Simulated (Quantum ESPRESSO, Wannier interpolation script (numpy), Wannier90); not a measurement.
# 1T TiBr2 monolayer: anomalous Hall and Nernst conductivities from Wannier functions, part 2 of 3

Wanted: a Wannier model of 1T TiBr2 monolayer with spin–orbit coupling, checked against the run, and its Hall response.

Quantum ESPRESSO and Wannier90; PBE, plane waves, spinors with spin–orbit coupling; Wannier interpolation.

So far. Step 3 (Relaxation): Over 3 geometries the lattice constant goes from 3.735 to 3.735 Å and the thickness between the outer atoms from 3.20 to 3.20 Å; the total force ends at 0.014 eV/Å. Step 4 (Self-consistent run): The run ends ferromagnetic, in the typed pattern.

## (8) Wannier90

Level of this step: PBE plane-wave DFT on spinors with spin-orbit coupling, PseudoDojo norm-conserving fully relativistic potentials; Wannier functions (Wannier90).

Wannier90 first disentangles the subspace, then fixes the gauge.

The input, w.win:

```
num_wann = 28
num_bands = 94
exclude_bands = 1-8
dis_win_max = 17.73
dis_froz_max = 2.89
dis_num_iter = 200
dis_conv_tol = 1e-7
dis_mix_ratio = 0.8
num_iter = 200
conv_tol = 1e-6
conv_window = 4
num_print_cycles = 50
guiding_centres = true
spinors = true
spn_formatted = true
write_u_matrices = true
begin projections
f=0.000000,0.000000,0.500000:s;d
f=0.333333,0.666667,0.598467:s;p
f=0.666667,0.333333,0.401533:s;p
end projections
begin unit_cell_cart
ang
 3.73533332 0.00000000 0.00000000
 -1.86766666 3.23489355 0.00000000
 0.00000000 0.00000000 16.23000000
end unit_cell_cart
begin atoms_frac
Ti 0.00000000 0.00000000 0.50000000
Br 0.33333333 0.66666667 0.59846742
Br 0.66666667 0.33333333 0.40153258
end atoms_frac
mp_grid = 4 4 1
begin kpoints
 0.0000000000 0.0000000000 0.0000000000
 0.0000000000 0.2500000000 0.0000000000
 0.0000000000 0.5000000000 0.0000000000
 ... (the rest of the uniform mesh)
end kpoints
```

On the command line:

```sh
> OMP_NUM_THREADS=1 mpirun -n 4 wannier90.x w > wannier90.out
```

What it wrote:

```text
[excerpt: banners, tables of k-points and intermediate centres left out]
                                    SYSTEM
                                    ------
                              Lattice Vectors (Ang)
                    a_1     3.735333   0.000000   0.000000
                    a_2    -1.867667   3.234894   0.000000
                    a_3     0.000000   0.000000  16.230000
                   Unit Cell Volume:     196.11367  (Ang^3)
                        Reciprocal-Space Vectors (Ang^-1)
                    b_1     1.682095   0.971158  -0.000000
                    b_2     0.000000   1.942316   0.000000
                    b_3     0.000000  -0.000000   0.387134
 *----------------------------------------------------------------------------*
 |   Site       Fractional Coordinate          Cartesian Coordinate (Ang)     |
 +----------------------------------------------------------------------------+
 | ti   1   0.00000   0.00000   0.50000   |    0.00000   0.00000   8.11500    |
 | br   1   0.33333   0.66667   0.59847   |   -0.00000   2.15660   9.71313    |
 | br   2   0.66667   0.33333   0.40153   |    1.86767   1.07830   6.51687    |
 *----------------------------------------------------------------------------*
                                ------------
                                K-POINT GRID
                                ------------
             Grid size =  4 x  4 x  1      Total points =   16
 *---------------------------------- MAIN ------------------------------------*
 |  Number of Wannier Functions               :                28             |
 |  Number of Objective Wannier Functions     :                28             |
[... cut ...]
[... further iterations ...]
    100    -0.866E-03     0.0341211369       37.5046318340       1.34  <-- CONV
    150    -0.221E-03     0.0247519325       37.4872948768       1.56  <-- CONV
    200    -0.767E-04     0.0125216498       37.4775878018       1.78  <-- CONV
 Final State
  WF centre and spread    1  (  0.000000, -0.000000, -8.115000 )     3.08136472
  WF centre and spread    2  ( -0.000000, -0.000000,  8.115000 )     1.72968108
  WF centre and spread    3  (  0.000000,  0.000000, -8.115000 )     1.18134675
  WF centre and spread    4  ( -0.000000, -0.000001,  8.115000 )     2.50414532
  WF centre and spread    5  (  0.000000,  0.000000, -8.115000 )     1.15498342
  WF centre and spread    6  ( -0.000000, -0.000000,  8.115000 )     1.26076247
  WF centre and spread    7  ( -0.000000, -0.000000, -8.115000 )     1.15413357
  WF centre and spread    8  (  0.000000, -0.000000,  8.115000 )     1.26279246
  WF centre and spread    9  (  0.000000, -0.000000, -8.115000 )     1.18616708
  WF centre and spread   10  ( -0.000000, -0.000000,  8.115000 )     1.68603762
  WF centre and spread   11  (  0.000000,  0.000000, -8.115000 )     1.18857021
  WF centre and spread   12  ( -0.000000, -0.000000,  8.115000 )     1.52667386
  WF centre and spread   13  (  0.203725,  1.991692, -6.111757 )     1.18820614
  WF centre and spread   14  (  0.123287,  2.547193, -6.245219 )     1.13364135
  WF centre and spread   15  (  0.030961,  2.643483, -6.555941 )     1.15706612
  WF centre and spread   16  (  0.058279,  2.262612, -6.980853 )     1.16106471
  WF centre and spread   17  ( -0.468661,  2.026443, -6.553887 )     1.15877270
  WF centre and spread   18  ( -0.467945,  2.037440, -6.449997 )     1.13434621
  WF centre and spread   19  (  0.227324,  1.970230, -6.910145 )     1.21252612
  WF centre and spread   20  (  0.283866,  1.773991, -6.414864 )     1.13484154
  WF centre and spread   21  (  1.663943,  1.243201,  6.111756 )     1.18820626
  WF centre and spread   22  (  1.744384,  0.687698,  6.245222 )     1.13364116
  WF centre and spread   23  (  1.836705,  0.591411,  6.555941 )     1.15706619
  WF centre and spread   24  (  1.809390,  0.972284,  6.980854 )     1.16106478
  WF centre and spread   25  (  2.336328,  1.208450,  6.553887 )     1.15877276
  WF centre and spread   26  (  2.335610,  1.197459,  6.449995 )     1.13434605
  WF centre and spread   27  (  1.640342,  1.264664,  6.910144 )     1.21252587
  WF centre and spread   28  (  1.583795,  1.460898,  6.414862 )     1.13484131
  Sum of centres and spreads ( 14.941333, 25.879148, -0.000000 )    37.47758782
         Spreads (Ang^2)       Omega I      =    32.388880835
        ================       Omega D      =     0.015965714
                               Omega OD     =     5.072741252
    Final Spread (Ang^2)       Omega Total  =    37.477587802
 Writing checkpoint file w.chk... done
 *---------------------------------------------------------------------------*
 |                               PLOTTING                                    |
 *---------------------------------------------------------------------------*
 *===========================================================================*
 *===========================================================================*
 All done: wannier90 exiting
```

Hardware: 4 MPI ranks of Arm Neoverse V1, shared host.

Numbers from this step:

```
gauge-invariant spread : 32.39 Å²
diagonal spread        : 0.01597 Å²
off-diagonal spread    : 5.073 Å²
total spread           : 37.48 Å²
```

## (9) Check of the interpolation

Before any sum the model is held against the path.

The input, w.win:

```
(the same file with)
geninterp = true
```

On the command line:

```sh
> OMP_NUM_THREADS=1 postw90.x w > geninterp.out
```

What it wrote:

```text
[excerpt: banners, tables of k-points and intermediate centres left out]
                                    SYSTEM
                                    ------
                              Lattice Vectors (Ang)
                    a_1     3.735333   0.000000   0.000000
                    a_2    -1.867667   3.234894   0.000000
                    a_3     0.000000   0.000000  16.230000
                   Unit Cell Volume:     196.11367  (Ang^3)
                        Reciprocal-Space Vectors (Ang^-1)
                    b_1     1.682095   0.971158  -0.000000
                    b_2     0.000000   1.942316   0.000000
                    b_3     0.000000  -0.000000   0.387134
 *----------------------------------------------------------------------------*
 |   Site       Fractional Coordinate          Cartesian Coordinate (Ang)     |
 +----------------------------------------------------------------------------+
 | ti   1   0.00000   0.00000   0.50000   |    0.00000   0.00000   8.11500    |
 | br   1   0.33333   0.66667   0.59847   |   -0.00000   2.15660   9.71313    |
 | br   2   0.66667   0.33333   0.40153   |    1.86767   1.07830   6.51687    |
 *----------------------------------------------------------------------------*
 *-------------------------------- POSTW90 -----------------------------------*
 |  Number of Wannier Functions               :                28             |
 |  Number of electrons per state             :                 1             |
 |  Scissor shift applied to conduction bands :             0.000             |
 |  Number of valence bands                   :       not defined             |
 |  Fermi energy (eV)                         :             0.000             |
 |  Output verbosity (1=low, 5=high)          :                 1             |
[... cut ...]
 *----------------------------------------------------------------------------*
 *----------------------------------------------------------------------------*
 *------------------------Generic Band Interpolation--------------------------*
 |  Compute Properties at given k-points      :                 T             |
 |  Calculate band gradients                  :                 F             |
 |  Write data into a single file             :                 T             |
 *----------------------------------------------------------------------------*
 *---------------------------------- K-MESH ----------------------------------*
 +----------------------------------------------------------------------------+
 |                    Distance to Nearest-Neighbour Shells                    |
 |                    ------------------------------------                    |
 |          Shell             Distance (Ang^-1)          Multiplicity         |
 |          -----             -----------------          ------------         |
 +----------------------------------------------------------------------------+
 | The b-vectors are chosen automatically                                     |
 | The following shells are used:                       1,  2                 |
 +----------------------------------------------------------------------------+
 |                        Shell   # Nearest-Neighbours                        |
 |                        -----   --------------------                        |
 |                          1               2                                 |
 |                          2               6                                 |
 +----------------------------------------------------------------------------+
 | Completeness relation is fully satisfied [Eq. (B1), PRB 56, 12847 (1997)]  |
 +----------------------------------------------------------------------------+
 |                  b_k Vectors (Ang^-1) and Weights (Ang^2)                  |
 |                  ----------------------------------------                  |
 |            No.         b_k(x)      b_k(y)      b_k(z)        w_b           |
 |            ---        --------------------------------     --------        |
 +----------------------------------------------------------------------------+
 |                           b_k Directions (Ang^-1)                          |
 |                           -----------------------                          |
 |            No.           x           y           z                         |
 |            ---        --------------------------------                     |
 +----------------------------------------------------------------------------+
 Reading restart information from file w.chk :
 written on   at 23:28:52 ... done
 *---------------------------------------------------------------------------*
 |                      Generic Band Interpolation routines                  |
 *---------------------------------------------------------------------------*
 |                                All done.                                  |
 *---------------------------------------------------------------------------*
 *===========================================================================*
 *===========================================================================*
 All done: postw90 exiting
```

Wannier model against the run's bands. Electronic bands along the path, in eV, zero at the Fermi level; # counts the bands kept:

```
point    #10    #11    #12    #13    #14   #15   #16   #17
    Γ  -3.19  -3.17  -0.66  -0.66  -0.52  1.11  1.19  1.19
    M  -4.24  -4.18  -1.26   0.16   0.28  0.32  1.46  1.81
    K  -4.71  -4.62  -0.15  -0.14  -0.09  1.47  1.48  1.66
    Γ  -3.19  -3.17  -0.66  -0.66  -0.52  1.11  1.19  1.19
```

The same for DFT:

| point | #10 | #11 | #12 | #13 | #14 | #15 | #16 | #17 |
| --- | --- | --- | --- | --- | --- | --- | --- | --- |
| Γ | -3.19 | -3.17 | -0.66 | -0.66 | -0.52 | 1.11 | 1.19 | 1.19 |
| M | -4.24 | -4.18 | -1.26 | 0.16 | 0.28 | 0.32 | 1.46 | 1.81 |
| K | -4.70 | -4.66 | -0.16 | -0.13 | -0.09 | 1.46 | 1.48 | 1.63 |
| Γ | -3.19 | -3.17 | -0.66 | -0.66 | -0.52 | 1.11 | 1.19 | 1.19 |

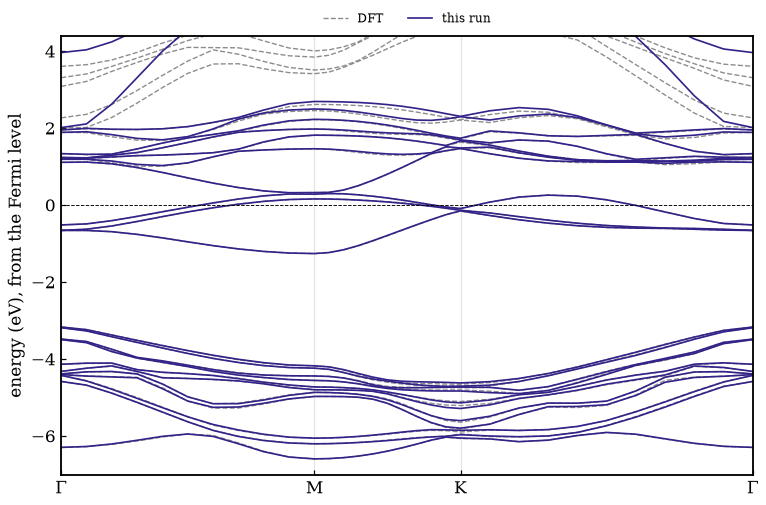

Electronic bands along the path; dashed: DFT.

This step gave:

| Item | Value |
| --- | --- |
| miss along the path near the Fermi energy, r.m.s. | 0.0085 eV |
| miss along the path near the Fermi energy, largest | 0.0465 eV |

## (10) Hall conductivity by postw90

postw90 sums the same curvature point by point at zero temperature, here on a coarse mesh as a check of size and sign.

The input, w.win:

```
(the same file with)
berry = true
berry_task = ahc
berry_kmesh = 48 48 1
berry_curv_adpt_kmesh = 5
berry_curv_adpt_kmesh_thresh = 50
fermi_energy_min = -0.2774
fermi_energy_max = 1.7226
fermi_energy_step = 0.1
```

On the command line:

```sh
> OMP_NUM_THREADS=1 mpirun -n 4 postw90.x w > ahc.out
```

What it wrote:

```text
[excerpt: banners, tables of k-points and intermediate centres left out]
                                    SYSTEM
                                    ------
                              Lattice Vectors (Ang)
                    a_1     3.735333   0.000000   0.000000
                    a_2    -1.867667   3.234894   0.000000
                    a_3     0.000000   0.000000  16.230000
                   Unit Cell Volume:     196.11367  (Ang^3)
                        Reciprocal-Space Vectors (Ang^-1)
                    b_1     1.682095   0.971158  -0.000000
                    b_2     0.000000   1.942316   0.000000
                    b_3     0.000000  -0.000000   0.387134
 *----------------------------------------------------------------------------*
 |   Site       Fractional Coordinate          Cartesian Coordinate (Ang)     |
 +----------------------------------------------------------------------------+
 | ti   1   0.00000   0.00000   0.50000   |    0.00000   0.00000   8.11500    |
 | br   1   0.33333   0.66667   0.59847   |   -0.00000   2.15660   9.71313    |
 | br   2   0.66667   0.33333   0.40153   |    1.86767   1.07830   6.51687    |
 *----------------------------------------------------------------------------*
 *-------------------------------- POSTW90 -----------------------------------*
 |  Number of Wannier Functions               :                28             |
 |  Number of electrons per state             :                 1             |
 |  Scissor shift applied to conduction bands :             0.000             |
 |  Number of valence bands                   :       not defined             |
 |  Fermi energy     :      21 steps from   -0.277 to    1.723 eV             |
 |  Output verbosity (1=low, 5=high)          :                 1             |
[... cut ...]
 ==========     0.0046    -0.0038   115.3789
 Fermi energy (ev):    0.7226
  Points triggering refinement:   18( 0.78%)
 AHC (S/cm)       x          y          z
 ==========    -0.0130     0.0215   111.8048
 Fermi energy (ev):    0.8226
  Points triggering refinement:    0( 0.00%)
 AHC (S/cm)       x          y          z
 ==========    -0.0179     0.0066    62.3712
 Fermi energy (ev):    0.9226
  Points triggering refinement:    0( 0.00%)
 AHC (S/cm)       x          y          z
 ==========    -0.0097     0.0023    23.6631
 Fermi energy (ev):    1.0226
  Points triggering refinement:   82( 3.56%)
 AHC (S/cm)       x          y          z
 ==========    -0.0002     0.0005     0.0817
 Fermi energy (ev):    1.1226
  Points triggering refinement:    0( 0.00%)
 AHC (S/cm)       x          y          z
 ==========     0.0010    -0.0011    -0.2937
 Fermi energy (ev):    1.2226
  Points triggering refinement:    0( 0.00%)
 AHC (S/cm)       x          y          z
 ==========     0.0021    -0.0041    -0.3563
 Fermi energy (ev):    1.3226
  Points triggering refinement:    0( 0.00%)
 AHC (S/cm)       x          y          z
 ==========     0.0033    -0.0070    -0.4415
 Fermi energy (ev):    1.4226
  Points triggering refinement:    0( 0.00%)
 AHC (S/cm)       x          y          z
 ==========     0.0054    -0.0083    -0.5547
 Fermi energy (ev):    1.5226
  Points triggering refinement:    0( 0.00%)
 AHC (S/cm)       x          y          z
 ==========     0.0049    -0.0100    -0.6954
 Fermi energy (ev):    1.6226
  Points triggering refinement:    0( 0.00%)
 AHC (S/cm)       x          y          z
 ==========     0.0061    -0.0090    -0.8288
 Fermi energy (ev):    1.7226
  Points triggering refinement:    0( 0.00%)
 AHC (S/cm)       x          y          z
 ==========     0.0068    -0.0034     0.0403
 *===========================================================================*
 *===========================================================================*
 All done: postw90 exiting
```

T = 0 K, mesh [48, 48, 1]. The anomalous Hall conductivity, xy by shift of the Fermi energy, zero at the Fermi energy typed for the model:

```
shift of the Fermi energy (eV)  anomalous Hall conductivity, xy (e²/h)
                        -1.000                                   0.005
                        -0.900                                   0.006
                        -0.800                                   0.008
                        -0.700                                   0.008
                        -0.600                                  -0.359
                        -0.500                                   0.094
                        -0.400                                   0.107
                        -0.300                                   0.164
                        -0.200                                    0.22
                        -0.100                                   0.483
                         0.000                                   0.468
                         0.100                                   0.261
                         0.200                                   0.099
                         0.300                                       0
                         0.400                                  -0.001
                         0.500                                  -0.002
                         0.600                                  -0.002
                         0.700                                  -0.003
                         0.800                                  -0.003
                         0.900                                  -0.003
                         1.000                                       0
```

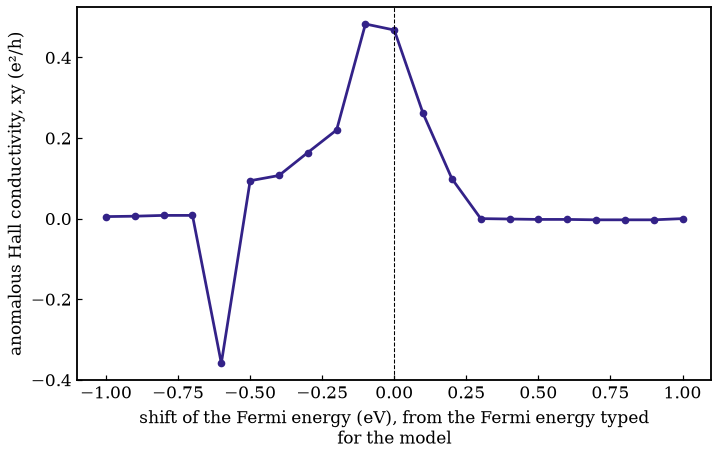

Anomalous Hall conductivity, xy, plotted against shift of the Fermi energy.

The scan is centred on the Fermi energy typed for the model. At zero temperature and on this coarse mesh it is a rough check: at zero shift it gives 0.468 against 0.479 from the script's dense sum.

(Continued in part 3 of 3.)

[Logs and program files are shortened in this print: banners, set-up blocks, solver, clock and traceback lines can be left out without a mark of their own.]

[Logs are printed without paths, hosts, clocks, repeated set-up lines and the standing remarks that a program may print on its own settings, such as how far it seeks lower states.]

[Hosts, paths, dates, database ids (printed as entryN), source tags and the programs' standing remarks are cut or masked in the printed files.]

[Where a cell is said to come from a database of computed structures, the database is the Materials Project.]

[Lattice constants of own cells that a recipe calls measured were typed without a cited source.]

[This study's Quantum ESPRESSO runs used version 7.5.]
